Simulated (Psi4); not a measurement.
Property calculation of C2H3Sn

The run: property calculation of C2H3Sn, multiplicity 2. Method and program: HF/def2-SVPD, UHF (Psi4 1.11).

A bond length was changed on purpose from its optimised value. The run did not end well.

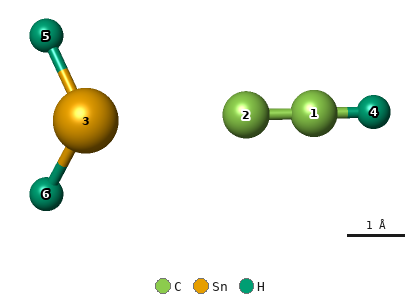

*The structure as given in the input (ball-and-stick view, seen at a tilt; atoms are numbered from 1 in the order of the input). Sticks mark near contacts.*

### Input (input.in)
```
memory 1.6 GB

molecule molecule1 {
  0 2
  C     -0.700906    -2.592135    -0.303143
  C     -0.356206    -1.442235    -0.158643
  Sn     0.721100     1.225200     0.300000
  H     -1.023806    -3.599235    -0.438943
  H      0.813900     2.019800    -1.216100
  H     -0.335600     2.038000     1.377700
}

set basis def2-SVPD
set reference uhf
set scf_type pk
set level_shift 0.3
set level_shift_cutoff 1e-09
set d_convergence 1e-06
set maxiter 150

e_tot, wfn = energy("scf", return_wfn=True)
oeprop(wfn, "QUADRUPOLE", "MAYER_INDICES", title="SCF")
print_variables()
```

Machine: 1 thread of AMD EPYC (Zen 5), 16 GiB of memory available, shared host.

Run as:
```bash
psi4 -i input.in -o input.out -n 1
```

### The program's output
```
Psi4 1.11 release

   => Loading Basis Set <=

    Name: DEF2-SVPD
    Role: ORBITAL
    Keyword: BASIS

    !!!  WARNING: ECP capability is in beta. Please check occupations closely.  !!!

         ---------------------------------------------------------
                                   SCF
                              UHF Reference
                        1 Threads,   1525 MiB Core
         ---------------------------------------------------------

  ==> Geometry <==

    Molecular point group: c1
    Full point group: C1

    Geometry (in Angstrom), charge = 0, multiplicity = 2:

       Center              X                  Y                   Z               Mass
    ------------   -----------------  -----------------  -----------------  -----------------
         C           -1.199296483030    -3.265631239238    -0.508346855056    12.000000000000
         C           -0.854596483030    -2.115731239238    -0.363846855056    12.000000000000
         SN           0.222709516970     0.551703760762     0.094796144944   119.902201630000
         H           -1.522196483030    -4.272731239238    -0.644146855056     1.007825032230
         H            0.315509516970     1.346303760762    -1.421303855056     1.007825032230
         H           -0.833990483030     1.364503760762     1.172496144944     1.007825032230

  Running in c1 symmetry.

  Rotational constants: A =      3.14180  B =      0.06000  C =      0.05942 [cm^-1]
  Rotational constants: A =  94188.83732  B =   1798.86324  C =   1781.44548 [MHz]
  Nuclear repulsion =   80.217003883100759

  Charge       = 0
  Multiplicity = 2
  Electrons    = 37
  Nalpha       = 19
  Nbeta        = 18

  ==> Algorithm <==

  SCF Algorithm Type is PK.
  DIIS enabled.
  MOM disabled.
  Fractional occupation disabled.
  Guess Type is SAD.
  Energy threshold   = 1.00e-06
  Density threshold  = 1.00e-06
  Integral threshold = 1.00e-12

  ==> Primary Basis <==

  Basis Set: DEF2-SVPD
    Blend: DEF2-SVPD
    Number of shells: 40
    Number of basis functions: 96
    Number of Cartesian functions: 103
    Spherical Harmonics?: true
    Max angular momentum: 2

  Core potential: DEF2-SVPD
    Number of shells: 4
    Number of ECP primitives: 18
    Number of ECP core electrons: 28
    Max angular momentum: 3

  ==> Integral Setup <==

  Using in-core PK algorithm.
   Calculation information:
      Number of atoms:                   6
      Number of AO shells:              40
      Number of primitives:             71
      Number of atomic orbitals:       103
      Number of basis functions:        96

      Integral cutoff                 1.00e-12
      Number of threads:                 1

  Performing in-core PK
  Using 21682992 doubles for integral storage.
  We computed 304990 shell quartets total.
  Whereas there are 336610 unique shell quartets.

  ==> DiskJK: Disk-Based J/K Matrices <==

    J tasked:                  Yes
    K tasked:                  Yes
    wK tasked:                  No
    Memory [MiB]:             1144
    Schwarz Cutoff:          1E-12

  Minimum eigenvalue in the overlap matrix is 5.7410357239E-05.
  Reciprocal condition number of the overlap matrix is 9.4534664589E-06.
    Using symmetric orthogonalization.

  ==> Pre-Iterations <==

  SCF Guess: Superposition of Atomic Densities via on-the-fly atomic UHF (no occupation information).

   -------------------------
    Irrep   Nso     Nmo
   -------------------------
     A         96      96
   -------------------------
    Total      96      96
   -------------------------

  ==> Iterations <==

                        Total Energy        Delta E     RMS |[F,P]|

   @UHF iter SAD:  -288.38908809099883   -2.88389e+02   0.00000e+00
   @UHF iter   1:  -290.50822540273577   -2.11914e+00   3.73943e-03 ADIIS/DIIS/SHIFT
   @UHF iter   2:  -290.58093791120592   -7.27125e-02   9.46694e-04 ADIIS/DIIS/SHIFT
   @UHF iter   3:  -290.58605685939710   -5.11895e-03   3.32384e-04 ADIIS/DIIS/SHIFT
   @UHF iter   4:  -290.58744487179945   -1.38801e-03   1.90803e-04 ADIIS/DIIS/SHIFT
   @UHF iter   5:  -290.58811923778575   -6.74366e-04   1.12743e-04 ADIIS/DIIS/SHIFT
   @UHF iter   6:  -290.58848542871516   -3.66191e-04   7.35266e-05 DIIS/SHIFT
   @UHF iter   7:  -290.58871076401641   -2.25335e-04   5.06856e-05 DIIS/SHIFT
   @UHF iter   8:  -290.58883005274180   -1.19289e-04   4.08247e-05 DIIS/SHIFT
   @UHF iter   9:  -290.58893110699722   -1.01054e-04   3.61480e-05 DIIS/SHIFT
[... 131 lines of further cycles ...]
   @UHF iter 141:  -290.58738652052500    1.88864e-05   2.43084e-05 DIIS/SHIFT
   @UHF iter 142:  -290.58743278485400   -4.62643e-05   2.33734e-05 DIIS/SHIFT
   @UHF iter 143:  -290.58741822629713    1.45586e-05   2.37689e-05 DIIS/SHIFT
   @UHF iter 144:  -290.58736851767486    4.97086e-05   2.62728e-05 DIIS/SHIFT
   @UHF iter 145:  -290.58740332962390   -3.48119e-05   2.35314e-05 DIIS/SHIFT
   @UHF iter 146:  -290.58742686662436   -2.35370e-05   2.26989e-05 DIIS/SHIFT
   @UHF iter 147:  -290.58743549830837   -8.63168e-06   2.26611e-05 DIIS/SHIFT
   @UHF iter 148:  -290.58736389070197    7.16076e-05   2.69663e-05 DIIS/SHIFT
   @UHF iter 149:  -290.58734786585103    1.60249e-05   2.45902e-05 DIIS/SHIFT
   @UHF iter 150:  -290.58739006237664   -4.21965e-05   2.23254e-05 DIIS/SHIFT

PsiException: Could not converge SCF iterations in 150 iterations.

  Failed to converge.

psi4.driver.p4util.exceptions.SCFConvergenceError: Could not converge SCF iterations in 150 iterations.

Printing out the relevant lines from the Psithon --> Python processed input file:
    core.set_global_option("SCF_TYPE", "pk")
    core.set_global_option("LEVEL_SHIFT", 0.3)
    core.set_global_option("LEVEL_SHIFT_CUTOFF", 1e-09)
    core.set_global_option("D_CONVERGENCE", 1e-06)
    core.set_global_option("MAXITER", 150)
--> e_tot, wfn = energy("scf", return_wfn=True)
    oeprop(wfn, "QUADRUPOLE", "MAYER_INDICES", title="SCF")
    print_variables()

!-------------------------------------------------------!
!                                                       !
!  Could not converge SCF iterations in 150 iterations. !
!                                                       !
!-------------------------------------------------------!

    Psi4 run time: 0:00:06.59
```

### Outcome

| quantity | value |
| --- | --- |
| outcome | not converged |
| wall time | 7.5 s |
| peak memory | 0.35 GiB |

### What went wrong

The run did not converge: “Could not converge SCF iterations in 150 iterations.” Its last values aren't those of a finished run. Also noted for this run: occupations held by overlap or a lasting level shift; may not be the lowest state.
